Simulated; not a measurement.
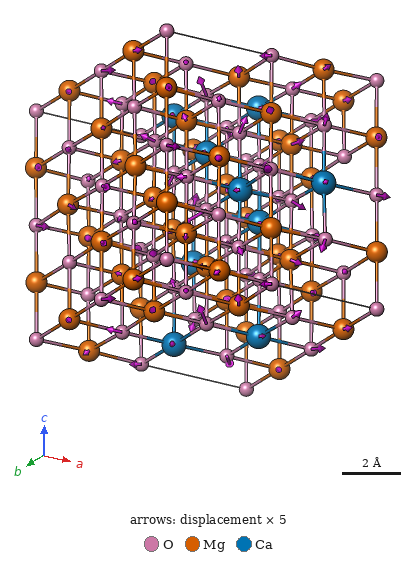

This is a relaxation of solid O$_{32}$Mg$_{26}$Ca$_{6}$ (a generated structure, set up in P1). The starting structure is drawn; purple arrows show the displacements (the part carried along by the change of the cell is left out), 5 times their true length.

Style: ball-and-stick. Shown: the cell of the calculation (origin shifted), from a free direction.

Level of theory: DFT, PBEsol, PAW, plane waves. (plane-wave cutoff 420 eV; k-point mesh 1 × 1 × 1; mesh shifted by (0.5, 0.5, 0.5); no spin polarisation; cell relaxed at fixed shape; force threshold 0.03 eV/Å; at most 80 steps)

Question: Which element moves most?

Answer: Oxygen: up to 0.20 Å, against 0.12 Å for magnesium.

Question: What happened in the run?

Answer: The atom that moves furthest relative to the cell is an O atom (0.20 Å along [−3 2 −2]). By element the largest moves are O 0.20 Å, Mg 0.12 Å, Ca 0.06 Å. The drawn cell changes as follows: a = b = c 8.639 → 8.680 Å (+0.5 %); the volume changes by +1.4 %. Among the contacts that change: Ca–O 2.149 → 2.337 Å, Ca–O 2.165 → 2.350 Å, Mg–O 2.239 → 2.071 Å, Ca–O 2.122 → 2.289 Å. Bond angles that change, for instance: O–Mg–O 89.0° → 95.7°, O–Ca–O 88.1° → 94.5°, Mg–O–Mg 89.8° → 95.7°. The space group stays P1 (No. 1). After 7 geometry steps the energy has fallen by 47.1 meV per atom. The largest force component goes from 2.1 to 0.0007 eV/Å. Pressure: 3.82 GPa at the start and 0.00 GPa at the end.

Run time: the run behind this (64 atoms in its input) needed 25 s of wall time on 7 threads of Arm Neoverse V2. The host was shared, so the time is rough. The program was a development build.
